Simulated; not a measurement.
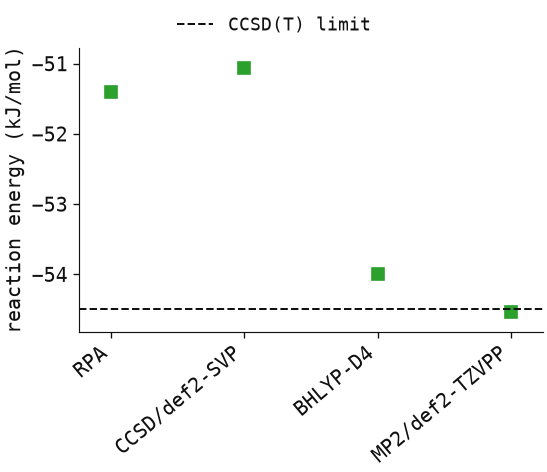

Electronic reaction energy of CH₆S₂Si ([SiH3]SCS) → CH₆S₂Si (SC[SiH2]S) (SMILES in brackets) at several levels (functionals in def2-TZVPP unless a basis is named), isolated molecules at PBE0-D4 triple-zeta geometries, minima by their frequencies, no zero-point or thermal terms. The line is frozen-core CCSD(T) at the basis limit (MP2 extrapolated from triple and quadruple zeta, plus CCSD(T) less MP2 in a smaller set). RPA holds a correlation term that converges slowly with the basis, so part of the distance to the limit is basis error. The distance of CCSD/def2-SVP and MP2/def2-TZVPP to the limit includes basis error.

**Which level comes closest to the line (CCSD(T) limit), and which misses most?**

Closest MP2/def2-TZVPP (−54.5 kJ/mol), against −54.5 kJ/mol; farthest CCSD/def2-SVP (−51.1 kJ/mol).

**What range do the values span, the line included?**

From −54.5 kJ/mol (MP2/def2-TZVPP) to −51.1 kJ/mol (CCSD/def2-SVP).

Note: one conformer of each flexible molecule.
